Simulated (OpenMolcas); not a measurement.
# SOS-MP2/pcseg-2 (Cholesky decomposition, electric field -0.002 a.u., field axis z) run of BNH4S (SMILES NBS)

What is the energy change on altering one bond length of BNH4S at SOS-MP2/pcseg-2 (Cholesky decomposition, electric field -0.002 a.u., field axis z)? 

The calculation is run with OpenMolcas 26.06.

6 further runs of the same task are left out: 1 that didn't finish, 5 set aside as unsound or not needed.

## 1. The structure to begin with

BNH4S: 7 atoms, total charge 0, spin state singlet. As SMILES, `NBS`. The coordinates come from a PBE0-D4/def2-TZVP relaxation. This is one conformer, not always the lowest.

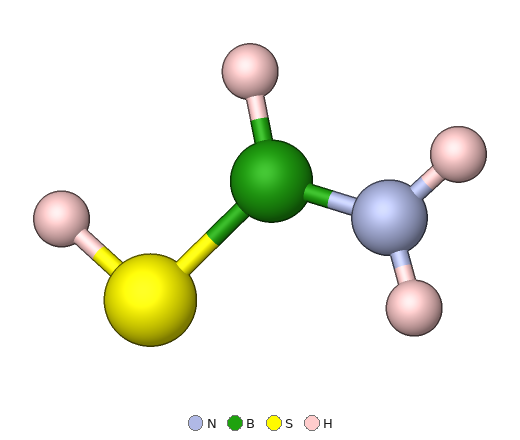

The structure, seen from a chosen angle (nitrogen light blue, boron green, sulfur yellow, hydrogen pink).

## 2. The energy at SOS-MP2/pcseg-2 (Cholesky decomposition, electric field -0.002 a.u., field axis z)

test.input reads:

```
&GATEWAY
 BASLIB=$CurrDir
 COORD
 7
 angstrom
 N       -0.919200       0.393200      -0.612100
 B        0.157000       0.144300       0.234100
 S        1.088800      -1.407600       0.086000
 H       -1.235600      -0.240300      -1.326500
 H       -1.454400       1.241200      -0.555600
 H        0.466100       0.952200       1.056600
 H        1.958600      -1.151000       1.071800
 BASIS=pcseg-2
 GROUP=NoSym

&SEWARD
 LOW

&FFPT
 DIPOLE
 Z 0.002

&SCF
 PRORBITALS=1 2

&MBPT2
 SOSMP2
 FROZEN=7
```

The basis set pcseg-2 is read from a file made from the Basis Set Exchange's data (not shown).

Started as:

```
$ export MOLCAS_MEM=1860
$ pymolcas test.input > test.log
```

Log:

```text
--- Start Module: gateway ---
[...]
--- Stop Module: gateway /rc=_RC_ALL_IS_WELL_ ---
[...]
      Basis functions          150
[...]
--- Start Module: scf ---
[...]
       Convergence after  11 Iterations
[...]
::    Total SCF energy                               -479.1091595162
[...]
      Total spin, S                                     0.0000000000
[...]
      Total electronic charge=   32.000000
      Total            charge=   -0.000000
[...]
      Dipole Moment (debye):
      Origin of the operator (angstrom)=    0.3835   -0.6081   -0.0491
                   X= -1.1690E+00               Y=  1.2821E+00               Z= -4.0331E-01           Total=  1.7813E+00
      Quadrupole Moment (debye*angstrom):
[...]
--- Stop Module: scf /rc=_RC_ALL_IS_WELL_ ---
[...]
--- Start Module: mbpt2 ---
[...]
WARNING!
Default frozen orbitals as non valence orbitals is overwritten by user input.
Default values:   7
[...]
::    Total MBPT2 energy                             -479.5926249145
[...]
--- Stop Module: mbpt2 /rc=_RC_ALL_IS_WELL_ ---
[...]
```

It took 14 s on 1 thread of Arm Neoverse V1, shared host; peak memory 0.24 GiB.

## 3. The distorted shape at the same level

test.inp reads:

```
>>> EXPORT MOLCAS_PRINT=2

&gateway
  baslib=$CurrDir
  coord
  7
  angstrom
  N       -1.385101       1.169151      -0.538050
  B       -0.308901       0.920251       0.308150
  S        1.088800      -1.407600       0.086000
  H       -1.701501       0.535651      -1.252450
  H       -1.920301       2.017151      -0.481550
  H        0.000199       1.728151       1.130650
  H        1.958600      -1.151000       1.071800
  basis=pcseg-2
  group=NoSym

&seward
  low

&ffpt
  dipole
  Z 0.002

&scf
  prorbitals=1 2

&mbpt2
  sosmp2
  frozen=7
```

The basis set pcseg-2 is read from a file made from the Basis Set Exchange's data (not shown).

Started as:

```
$ export MOLCAS_MEM=1860
$ pymolcas test.inp > test.log
```

Log:

```text
--- Start Module: gateway ---
[...]
--- Stop Module: gateway /rc=_RC_ALL_IS_WELL_ ---
[...]
      Basis functions          150
[...]
--- Start Module: scf ---
[...]
       Convergence after  10 Iterations
[...]
::    Total SCF energy                               -479.0090205548
[...]
      Total spin, S                                     0.0000000000
[...]
      Total electronic charge=   32.000000
      Total            charge=   -0.000000
[...]
      Dipole Moment (debye):
      Origin of the operator (angstrom)=    0.1694   -0.2515   -0.0151
                   X= -3.2793E+00               Y=  4.2130E+00               Z= -4.5671E-01           Total=  5.3583E+00
      Quadrupole Moment (debye*angstrom):
[...]
--- Stop Module: scf /rc=_RC_ALL_IS_WELL_ ---
[...]
--- Start Module: mbpt2 ---
[...]
WARNING!
Default frozen orbitals as non valence orbitals is overwritten by user input.
Default values:   7
[...]
::    Total MBPT2 energy                             -479.4928218699
[...]
--- Stop Module: mbpt2 /rc=_RC_ALL_IS_WELL_ ---
[...]
```

Run time: 12 s. Hardware: 1 thread of Arm Neoverse V1, shared host; peak memory 0.24 GiB.

## 4. Results

At SOS-MP2/pcseg-2 (Cholesky decomposition, electric field -0.002 a.u., field axis z), 7 core orbitals frozen:

| quantity | value |
| --- | --- |
| first shape: total energy | -479.59262 Eh |
| first shape: dipole moment (mean-field density) | 1.78 D |
| first shape: HOMO–LUMO gap (Hartree–Fock orbitals) | 12.76 eV |
| first shape: correlation energy (7 core orbitals frozen) | -483.5 mEh |
| distorted shape: total energy | -479.49282 Eh |
| distorted shape: dipole moment (mean-field density) | 5.36 D |
| distorted shape: HOMO–LUMO gap (Hartree–Fock orbitals) | 10.79 eV |
| distorted shape: correlation energy (7 core orbitals frozen) | -483.8 mEh |
| energy change with the B2–S3 bond stretched from 1.816 to 2.724 Å | 2.716 eV |

**Reading.** With the B2–S3 bond stretched from 1.816 to 2.724 Å the energy rises by 2.72 eV (262 kJ/mol). The first shape isn't relaxed at this level, so the change isn't measured from a minimum. Mulliken charges (distorted shape) of the mean-field density run from -0.51 on N1 to +0.52 on B2; they depend strongly on the basis.
